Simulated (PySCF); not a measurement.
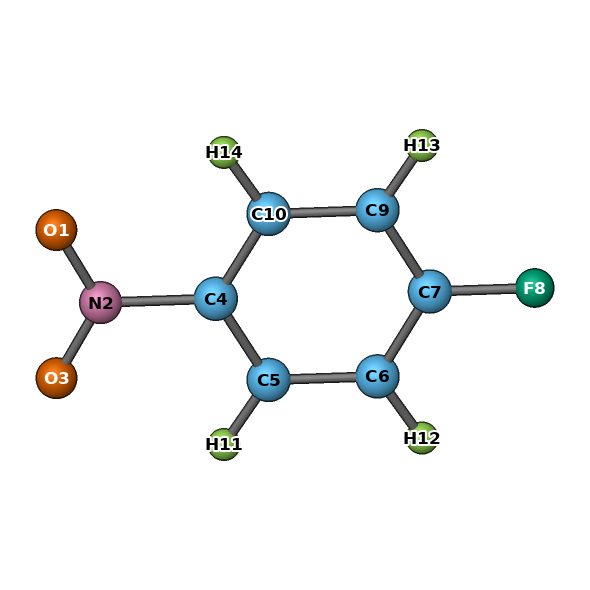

The questions are on isotropic NMR shieldings of the C atoms. The computed structure is the end point of a PBE0-D3(BJ)/def2-TZVP optimisation. No frequency run is at hand to confirm it as a minimum. Method: GIAO B97-2/pcSseg-2 NMR shielding, non-relativistic, gas phase (PySCF 2.14.0).

Which C atom is the most shielded (lowest chemical shift)?

Answer. C6, C9 (63.9 ppm).

Which C atom is the least shielded (highest chemical shift)?

Answer. C7 (8.1 ppm).

How wide is the range of C shifts?

Answer. 55.8 ppm.

List the isotropic NMR shieldings of the C atoms.

| atom | σ (ppm) |
| --- | --- |
| C4 | 34.9 |
| C5 | 50.7 |
| C6 | 63.9 |
| C7 | 8.1 |
| C9 | 63.9 |
| C10 | 50.7 |

Cost: the B97-2/pcSseg-2 NMR shielding run behind this (14 atoms in its input) took 32 s of wall time on 2 threads of AMD EPYC 9R45, with a peak memory of 2.8 GiB. The host was shared with other jobs.
